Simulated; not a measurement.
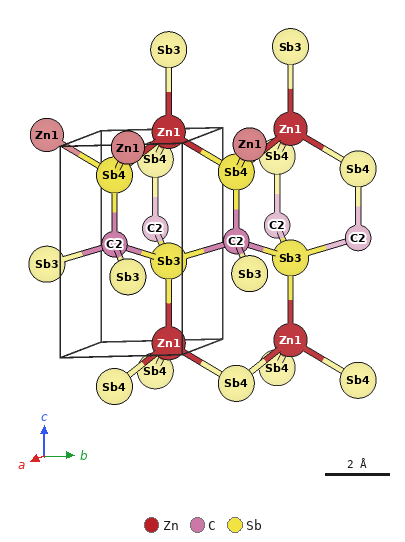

Figure 1. The structure (ball-and-stick view of the cell of the calculation, repeated 1 × 2 × 1, seen slightly off an axis; neighbours outside the cell are drawn fainter; atoms are numbered from 1 in the order of the input). An atom can appear more than once, as a periodic image. Near neighbours in the periodic cell (some may lie outside the picture): Zn has 4 Sb at 2.54 to 2.60 Å; C has 4 Sb at 2.19 to 2.36 Å; Sb has 3 C at 2.36 Å and 1 Zn at 2.60 Å; Sb has 1 C at 2.19 Å and 3 Zn at 2.54 Å.

## Single-point calculation of ZnSb2C

- system: ZnSb2C (P3m1, 4 atoms in the cell)
- method: DFT, PBE, plane waves, PAW, no spin polarisation

The structure was built on a prototype by a generator; it need not be a known phase. The geometry comes from this level: r2SCAN. It belongs to a series of runs on one base structure; here: drawn settings. Figures and captions count atoms from 1; the log counts them from 0 in places.

Input
```yaml
crystal:
  lattice:
    - [3.8930571182, 0.0, 0.0]
    - [-1.9465285591, 3.3714863627, 0.0]
    - [0.0, 0.0, 6.6959903032]
  atoms:
    - { symbol: Zn, position: [0.3333333333, 0.6666666667, 0.0095565453] }
    - { symbol: C, position: [0.6666666667, 0.3333333333, 0.5078208581] }
    - { symbol: Sb, position: [0.3333333333, 0.6666666667, 0.39816063] }
    - { symbol: Sb, position: [0.6666666667, 0.3333333333, 0.8344619667] }
kpoints:
  mp_grid: { grid: [6, 6, 2] }
hamiltonian:
  xc: pbe
scf:
  occupations: { method: fermi_dirac, width: 0.02 }
output:
  optics:
    e_range: [0, 20]
    de: 0.1
    sigma: 0.25
    scissors: 0
    scheme: fermi_dirac
    drude_damping: 0.1
    bands: { spectra_wanted_up_to: 20 }
```

Machine: 4 threads of Intel Xeon (Sapphire Rapids), 16 GiB of memory available, shared host.

Command:
```bash
dft run input.yaml --threads 4 --pin off --max-ram 3686MiB --backend cpu --events-out ev --progress --plain --runs-dir out
```

Output
```
Engine: dft, x86_64-unknown-linux-gnu
Pseudopotentials: kind: paw
Pseudopotential: Zn, paw, valence charge 12, recommended cutoff 420 eV (normal), Zn.paw
Pseudopotential: C, paw, valence charge 4, recommended cutoff 420 eV (normal), C.paw
Pseudopotential: Sb, paw, valence charge 15, recommended cutoff 420 eV (normal), Sb.paw
Functional definition: PBE
  parameter kappa = 0.804
  parameter beta = 0.06672455060314922
  exchange = pbe_x(kappa = kappa, mu = beta*pi^2/3)
  correlation = pbe_c(beta = beta)
Crystal: 4 atoms, lattice volume = 87.887 Å³
Basis set: ecut = 420 eV, 1727 PW (Γ)
Bands: 28, of which v1, the nominal top of the filled ones, is band 23 counted from 1 (22 counted from 0)
Symmetry: 6 space group operations
Space group: P3m1 (ITA 156), of the structure as read, at distance tolerance 4.4e-5 Å
k-points: 14 of 72 (time reversal used)
Non-local potential: Zn, projectors of the file, l = 0: 2, l = 1: 2, l = 2: 3, l = 3: 1
Non-local potential: C, projectors of the file, l = 0: 2, l = 1: 2, l = 2: 1
Non-local potential: Sb, projectors of the file, l = 0: 2, l = 1: 2, l = 2: 2, l = 3: 2
PAW form: soft (Blöchl's): semilocal exchange-correlation on the pseudo side does not see the compensation charge
PAW one-centre angular grid: Zn, 590 points (default); XC on 64 Gauss nodes
PAW one-centre angular grid: C, 110 points (default); XC on 64 Gauss nodes
PAW one-centre angular grid: Sb, 590 points (default); XC on 64 Gauss nodes
Initial density: superposition of atomic densities (neutral atoms: chi_scale 0, normalization atom), corrected by the library's trained network
Initial wavefunctions: pseudopotential atomic-orbital guess
Functional: x = pbe(κ = 0.804, μ = 0.2195149727645171), c = pbe(β = 0.06672455060314922)
SCF iter   1: F=—  HF=-16535.713396 eV  |F-HF|=—  |Δ(HF+E_count)|=         —  Δρ=3.91e-3  dr2=2.76e-2  ethr=1.77e-3  ⟨swp⟩=6.6  Hψ=1870  notcnv=0
preconditioner: auto → LDOS  [insulator: Δε(μ)=0.089 eV  Ē_g=9.185 eV  σ=0.020 eV  W_gap=0.64  n_scr=22 (ndim 8)  ℏωp=20.2 eV  f_vac=0.016  D(μ)=4.42/eV (n_scr^D=36)  ε∞_Penn≈5.8  β→1.0]
SCF iter   2: F=—  HF=-16535.709988 eV  |F-HF|=—  |Δ(HF+E_count)|=   3.41e-3  Δρ=2.65e-3  dr2=7.05e-3  ethr=6.01e-5  ⟨swp⟩=3.1  Hψ=862  notcnv=0  defer=10
SCF iter   3: F=—  HF=-16535.709104 eV  |F-HF|=—  |Δ(HF+E_count)|=   8.84e-4  Δρ=2.01e-3  dr2=3.65e-3  ethr=1.53e-5  ⟨swp⟩=2.5  Hψ=747  notcnv=0  defer=10
SCF iter   4: F=—  HF=-16535.708353 eV  |F-HF|=—  |Δ(HF+E_count)|=   7.51e-4  Δρ=9.33e-4  dr2=1.53e-3  ethr=7.94e-6  ⟨swp⟩=2.0  Hψ=590  notcnv=0  defer=10
SCF iter   5: F=—  HF=-16535.708153 eV  |F-HF|=—  |Δ(HF+E_count)|=   1.99e-4  Δρ=5.21e-4  dr2=4.17e-4  ethr=3.32e-6  ⟨swp⟩=2.5  Hψ=641  notcnv=0  defer=10
SCF iter   6: F=—  HF=-16535.708093 eV  |F-HF|=—  |Δ(HF+E_count)|=   5.99e-5  Δρ=2.07e-4  dr2=6.16e-5  ethr=9.06e-7  ⟨swp⟩=2.2  Hψ=478  notcnv=0  defer=10
SCF iter   7: F=—  HF=-16535.708080 eV  |F-HF|=—  |Δ(HF+E_count)|=   1.30e-5  Δρ=6.55e-5  dr2=4.97e-6  ethr=1.34e-7  ⟨swp⟩=2.4  Hψ=606  notcnv=0  defer=10
SCF iter   8: F=—  HF=-16535.708084 eV  |F-HF|=—  |Δ(HF+E_count)|=   3.86e-6  Δρ=1.78e-5  dr2=3.40e-7  ethr=1.08e-8  ⟨swp⟩=2.1  Hψ=572  notcnv=0  defer=10
SCF iter   9: F=—  HF=-16535.708084 eV  |F-HF|=—  |Δ(HF+E_count)|=   1.59e-7  Δρ=6.46e-6  dr2=5.05e-8  ethr=7.39e-10  ⟨swp⟩=2.0  Hψ=704  notcnv=0  defer=10
SCF iter  10: F=—  HF=-16535.708084 eV  |F-HF|=—  |Δ(HF+E_count)|=   3.07e-8  Δρ=2.05e-6  dr2=5.56e-9  ethr=1.10e-10  ⟨swp⟩=2.0  Hψ=704  notcnv=0  defer=10
SCF iter  11: F=—  HF=-16535.708084 eV  |F-HF|=—  |Δ(HF+E_count)|=   3.82e-9  Δρ=7.38e-7  dr2=1.27e-9  ethr=1.21e-11  ⟨swp⟩=2.0  Hψ=703  notcnv=0  defer=10
SCF iter  12: F=—  HF=-16535.708084 eV  |F-HF|=—  |Δ(HF+E_count)|=  1.42e-10  Δρ=4.91e-7  dr2=2.46e-10  ethr=2.76e-12  ⟨swp⟩=2.7  Hψ=676  notcnv=0  defer=10
SCF iter  13: F=—  HF=-16535.708084 eV  |F-HF|=—  |Δ(HF+E_count)|=  4.73e-11  Δρ=4.67e-7  dr2=1.34e-10  ethr=1.00e-12  ⟨swp⟩=2.0  Hψ=529  notcnv=0  defer=10
SCF iter  14: F=—  HF=-16535.708084 eV  |F-HF|=—  |Δ(HF+E_count)|=  3.27e-11  Δρ=1.08e-7  dr2=2.02e-11  ethr=1.00e-12  ⟨swp⟩=2.0  Hψ=453  notcnv=0  defer=10
SCF iter  15: F=-16535.708084 eV  HF=-16535.708084 eV  |F-HF|=7.28e-12  |Δ(HF+E_count)|=  7.28e-12  Δρ=5.04e-8  dr2=3.54e-12  ethr=1.00e-12  ⟨swp⟩=5.9  Hψ=984  notcnv=0
SCF 1 converged in 15 iterations: F = -16535.708084 eV  dr2 = 3.54e-12
  greatest PAW one-centre occupation: 0.996 electrons in one spin orbital (limit 2), on the Sb atom at site 2 (counted from 0), in its partial waves of l = 2
```

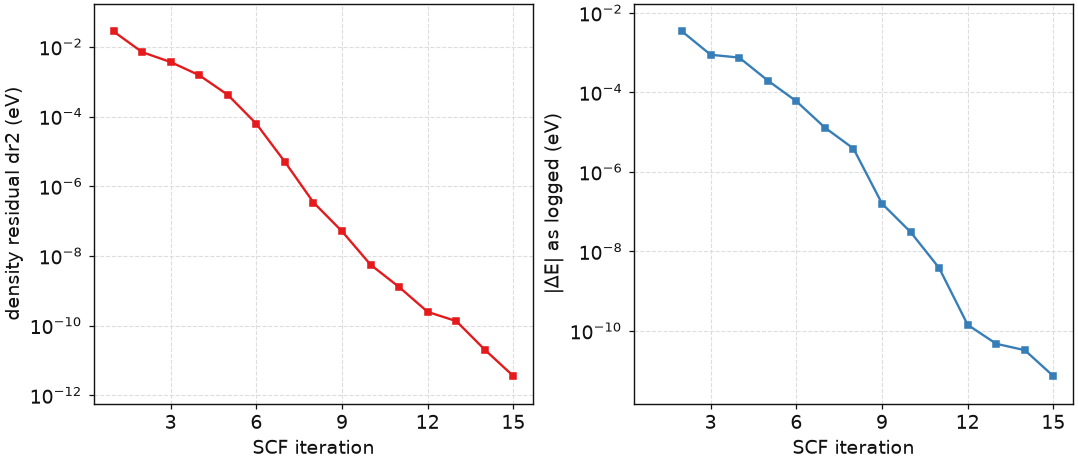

Figure 2. Convergence of the self-consistent field: density residual dr2 and size of the energy change against the SCF iteration. The residual falls at every step.

```
NSCF: frozen V_eff on 14 k-points
Optics k sum: 0 of 14 k-points
Optics k sum: 1 of 14 k-points
Optics k sum: 2 of 14 k-points
Optics k sum: 3 of 14 k-points
Optics k sum: 4 of 14 k-points
Optics k sum: 5 of 14 k-points
Optics k sum: 6 of 14 k-points
Optics k sum: 7 of 14 k-points
Optics k sum: 8 of 14 k-points
Optics k sum: 9 of 14 k-points
Optics k sum: 10 of 14 k-points
Optics k sum: 11 of 14 k-points
Optics k sum: 12 of 14 k-points
Optics k sum: 13 of 14 k-points
Optics k sum: 14 of 14 k-points
Optics k sum: 0 of 14 k-points
Optics k sum: 1 of 14 k-points
Optics k sum: 2 of 14 k-points
Optics k sum: 3 of 14 k-points
Optics k sum: 4 of 14 k-points
Optics k sum: 5 of 14 k-points
Optics k sum: 6 of 14 k-points
Optics k sum: 7 of 14 k-points
Optics k sum: 8 of 14 k-points
Optics k sum: 9 of 14 k-points
Optics k sum: 10 of 14 k-points
Optics k sum: 11 of 14 k-points
Optics k sum: 12 of 14 k-points
Optics k sum: 13 of 14 k-points
Optics k sum: 14 of 14 k-points
Optics k sum: 0 of 14 k-points
Optics k sum: 1 of 14 k-points
Optics k sum: 2 of 14 k-points
Optics k sum: 3 of 14 k-points
Optics k sum: 4 of 14 k-points
Optics k sum: 5 of 14 k-points
Optics k sum: 6 of 14 k-points
Optics k sum: 7 of 14 k-points
Optics k sum: 8 of 14 k-points
Optics k sum: 9 of 14 k-points
Optics k sum: 10 of 14 k-points
Optics k sum: 11 of 14 k-points
Optics k sum: 12 of 14 k-points
Optics k sum: 13 of 14 k-points
Optics k sum: 14 of 14 k-points
Optics k sum: 0 of 14 k-points
Optics k sum: 1 of 14 k-points
Optics k sum: 2 of 14 k-points
Optics k sum: 3 of 14 k-points
Optics k sum: 4 of 14 k-points
Optics k sum: 5 of 14 k-points
Optics k sum: 6 of 14 k-points
Optics k sum: 7 of 14 k-points
Optics k sum: 8 of 14 k-points
Optics k sum: 9 of 14 k-points
Optics k sum: 10 of 14 k-points
Optics k sum: 11 of 14 k-points
Optics k sum: 12 of 14 k-points
Optics k sum: 13 of 14 k-points
Optics k sum: 14 of 14 k-points
Optics k sum: 0 of 14 k-points
Optics k sum: 1 of 14 k-points
Optics k sum: 2 of 14 k-points
Optics k sum: 3 of 14 k-points
Optics k sum: 4 of 14 k-points
Optics k sum: 5 of 14 k-points
Optics k sum: 6 of 14 k-points
Optics k sum: 7 of 14 k-points
Optics k sum: 8 of 14 k-points
Optics k sum: 9 of 14 k-points
Optics k sum: 10 of 14 k-points
Optics k sum: 11 of 14 k-points
Optics k sum: 12 of 14 k-points
Optics k sum: 13 of 14 k-points
Optics k sum: 14 of 14 k-points
output.optics: what the bands over the 71 summed would add to eps1, eps2 and the energy-loss function is held between a lower and an upper bound (7 Lanczos steps). eps1, eps2 and their loss function (loss_summed_bands) are given on every row as the summed bands alone make them. Along an axis, on a row where the two bounds hold the loss function to about 1 % of the greater of itself and 0.5 % of |1/eps|, its cell (loss_completed) is given, with the completed eps1 and eps2 that it is formed of (a cell that is left empty reads nan in the table and null in the record). The two bounds hold it so along every axis on all 200 rows up to 20.000 eV. The run works to bound the rows up to 20.000 eV and no higher ones: a peak of the loss function over that energy may be left empty with no warning. To have the run work for it, set output.optics.bands.spectra_wanted_up_to to a higher energy. perfect_screening_sum, loss_f_sum_n_eff and, beside carriers, perfect_screening_limit are those of loss_summed_bands: over the bounded function the two sums would run over rows that are not all bounded, and lack what the bands left out lay past the top of the energy grid. Bounded is said of the bands left out alone, which are those that the basis at basis.ecutwfc holds: it says nothing of that cutoff, of the k-point mesh, of what the sum inside its cells errs by (eps2_relative_error), of the factors of all_electron_strengths, nor of how far the SCF is converged. The bands left out are taken at the k-points, and what their mean over the points' cells stands off that by is in neither bound: the run's estimate of it, which the test of a row counts in, is 0.17 % of |eps| at the most among the values given; where the mean stood off by over 0.5 % the points' spread read 0.1 to 3 times that
SCF converged after 15 iterations
Free energy (F): -16535.708084 eV
Harris-Foulkes:  -16535.708084 eV  (|F-HF|=7.28e-12)
Internal energy: -16535.702620 eV  (E = F + TS)
E sigma→0 (E₀):  -16535.705352 eV
Entropy (-TS):   -0.005464 eV (-1.366 meV/atom)
Fermi energy:    9.216062 eV
--- Per-component energies (eV) ---
  E_band       = -324.069771
  E_kinetic    = 628.142978
  E_local      = -5266.355132  (includes V_loc(G=0)·N_el)
  E_nonlocal   = 1363.928192
  E_hartree    = 2320.815439
  E_xc         = -461.220618
  E_vxc        = -302.834184  (∫ρ·V_xc dr)
  E_paw        = -11075.234176  (= ΣΔE_a)
  E_vpaw       = -1388.582158  (= ΣTr[D̂ρ^β])
  E_aug_tail   = -0.000355  (compensation charges beyond the density's cutoff)
  E_ewald      = -4045.778949
  E_smearing   = -0.005464  (= −TS)
  E_closure    = 0.000000  (closes the sum)
  Σ components = -16535.708084   (vs F -16535.708084, Δ=0.00e0)
--- Band table (eV; the first three rows and the last of 14) ---
  k-point 0: bands = ["-20.4143", "-20.4143", "-20.3513", "-20.3476", "-20.3476", "-19.6325", "-19.6081", "-19.6081", "-19.5716", "-19.5716", "-4.4418", "-1.2379", "1.4058", "1.7120", "1.7120", "1.8148", "1.8825", "1.8825", "6.6526", "6.6526", "7.0546", "8.4402", "10.9745", "10.9745", "11.3880", "11.6379", "11.6379", "13.8600"]
  k-point 1: bands = ["-20.4143", "-20.4143", "-20.3513", "-20.3476", "-20.3476", "-19.6325", "-19.6081", "-19.6081", "-19.5716", "-19.5716", "-4.3300", "-1.8107", "1.4518", "1.7107", "1.7107", "1.8814", "1.8814", "3.4533", "5.2365", "6.7035", "6.7035", "8.0591", "10.5073", "10.5073", "11.9920", "12.1704", "12.1704", "14.6607"]
  k-point 2: bands = ["-20.4149", "-20.4100", "-20.3498", "-20.3482", "-20.3480", "-19.6304", "-19.6093", "-19.6076", "-19.5718", "-19.5683", "-4.1584", "-0.9881", "1.3638", "1.7277", "1.7301", "1.8303", "1.8850", "1.9203", "4.8569", "6.2559", "7.7785", "8.6060", "9.1465", "10.3556", "11.1700", "11.8566", "12.1857", "14.1851"]
  k-point 13: bands = ["-20.4095", "-20.4021", "-20.3528", "-20.3521", "-20.3398", "-19.6228", "-19.6111", "-19.6095", "-19.5649", "-19.5640", "-2.3417", "-0.5761", "0.3719", "1.6762", "1.8246", "1.8665", "1.8690", "2.4460", "3.7681", "3.9710", "6.1470", "6.1657", "7.8032", "10.4482", "11.3820", "12.1912", "12.6177", "13.7823"]
```

File optics_head.txt
```
# E[eV]	eps2_interband_xx	eps2_interband_yy	eps2_interband_zz	eps2_interband_xy	eps2_interband_xz	eps2_interband_yz	eps1_interband_xx	eps1_interband_yy	eps1_interband_zz	eps1_interband_xy	eps1_interband_xz	eps1_interband_yz	eps2_xx	eps2_yy	eps2_zz	eps2_xy	eps2_xz	eps2_yz	eps1_xx	eps1_yy	eps1_zz	eps1
# format = dft-optics/6
# intraband_term = drude
# n_periodic_directions = 3
# eps1_interband_at_0(xx yy zz xy xz yz) = 36.867997 36.867997 20.685155 0.000000 -0.000000 -0.000000
# eps1_interband_at_0_completed(xx yy zz) = 36.939232 36.939232 20.755939
# k_sum = mesh_cells
# eps2_relative_error = 0.0012
# drude_weight_relative_error = 0.0500
# eps1_interband_at_0_relative_error = 0.0500
# f_sum_interband_n_eff(xx yy zz) = 27.228575 27.228575 29.202129
# f_sum_interband_n_eff_momentum_only(xx yy zz) = 15.688947 15.688947 17.562052
# fermi_ev = 9.319905
# fermi_mp_grid = 6 6 2
# fermi_mp_shift = 0 0 0
# occupation_method = fermi_dirac
# smearing_width_ev = 2e-2
# drude_damping_ev = 1e-1
# drude_plasma_energy_squared_ev2(xx yy zz xy xz yz) = 35.822624 35.822624 5.557930 0.000000 0.000000 0.000000
# drude_plasma_energy_ev(xx yy zz) = 5.985200 5.985200 2.357526
# f_sum_intraband_n_eff(xx yy zz) = 2.283336 2.283336 0.354263
# unresolved_interband_energy_squared_ev2(xx yy zz xy xz yz) = 0.000000 0.000000 0.000000 0.000000 0.000000 0.000000
# f_sum_unresolved_interband_n_eff(xx yy zz) = 0.000000 0.000000 0.000000
# f_sum_n_eff(xx yy zz) = 29.511911 29.511911 29.556392 of n_electrons = 46.000000
# loss_f_sum_n_eff(xx yy zz) = 29.507517 29.507517 29.553407
# perfect_screening_sum(xx yy zz) = 0.999997 0.999997 1.000000
# perfect_screening_sum_on_rows(xx yy zz) = 0.999997 0.999997 0.999943
# perfect_screening_limit(xx yy zz) = 1.000000 1.000000 1.000000
# the maxima of the summed bands' own loss function (the loss_summed_bands columns) are measured between the rows too: peak_sampling_summed_bands says what part of their heights the rows count for, and missed_extrema_summed_bands lists those of which they count for under four fifths, the half width
# peak_sampling_summed_bands_xx(least_part_sampled least_sampled_at_ev n_extrema n_missed) = 9.971373e-1 1.951449713195269 3 0
# peak_sampling_summed_bands_yy(least_part_sampled least_sampled_at_ev n_extrema n_missed) = 9.971373e-1 1.9514497131952724 3 0
# peak_sampling_summed_bands_zz(least_part_sampled least_sampled_at_ev n_extrema n_missed) = 9.763204e-1 0.5814390952005688 4 0
# peak_sampling_completed and missed_extrema_completed say the same of the loss function that is bounded in the bands left out (the loss_completed columns), of its maxima between two points that are bounded alone
# peak_sampling_completed_xx(least_part_sampled least_sampled_at_ev n_extrema n_missed) = 9.970890e-1 1.9452360778947804 2 0
# peak_sampling_completed_yy(least_part_sampled least_sampled_at_ev n_extrema n_missed) = 9.970890e-1 1.9452360778947768 2 0
# peak_sampling_completed_zz(least_part_sampled least_sampled_at_ev n_extrema n_missed) = 9.727803e-1 0.5801249554414198 4 0
# n_bands = 71
# n_bands_set_by = photon_energy
# the loss_summed_bands columns' heights are not shown to be converged in n_bands (drawn for output.optics.bands)
# valid_up_to_ev = 27.177818
# evaluated_top_ev = 67.000000
# all_electron_strengths = true
# band_completion = completed
# the eps1, eps2 and loss_summed_bands columns, and eps_inf_summed_bands or eps1_interband_at_0, are the summed bands' own on every row. eps_inf is eps_inf_completed where that is given along all three axes. loss_summed_bands is the loss function of that eps1 and eps2 (beside carriers the total's).
# response = whole
# tolerance = 0.01
# method = lanczos_chains
# lanczos_steps = 7
# chains_run = together
# ended_by = wanted_rows_settled
# boundable_up_to_ev = 27.927818
# wanted_up_to_ev = 20.000000
# the run works to bound the rows up to wanted_up_to_ev and no higher ones, so that a peak of the completed columns over that energy may read nan with no warning: a higher spectra_wanted_up_to under output.optics.bands (a deck at auto types it in the place of auto) has the run work for it too
# change_inside_cells = 0.0017 (estimated)
# the bands left out are taken at the k-points, and what their mean over the points' cells stands off that by is in neither bound: this much, as a part of |eps| at the most among the values given, which the test of a row counts in (under method = linear_solves it holds an estimate of how far a sum a
# bound_at_0(xx yy zz) = bounded bounded bounded
# rows_by_bound_xx(bounded bounds_too_wide limited_by_band_error limited_by_mesh_spread above_boundable_range not_finite) = 200 0 0 0 0 0
# rows_by_bound_yy(bounded bounds_too_wide limited_by_band_error limited_by_mesh_spread above_boundable_range not_finite) = 200 0 0 0 0 0
# rows_by_bound_zz(bounded bounds_too_wide limited_by_band_error limited_by_mesh_spread above_boundable_range not_finite) = 200 0 0 0 0 0
# bounded_ranges_ev_xx = 0.100000-20.000000
# bounded_ranges_ev_yy = 0.100000-20.000000
# bounded_ranges_ev_zz = 0.100000-20.000000
```

Summary

- outcome: converged
- space group (tolerance 0.01 Å): P3m1 (156)
- electrons treated: 46
- free energy: −16535.7081 eV
- Fermi energy: 9.216 eV
- band gap: none (metallic)
- wall time: 1.9 min (CPU time 7.1 min)
- peak memory: 0.81 GiB

Remarks

Settings chosen away from the usual ones: drawn settings. The program warns: the optical spectrum is taken on partly filled bands.
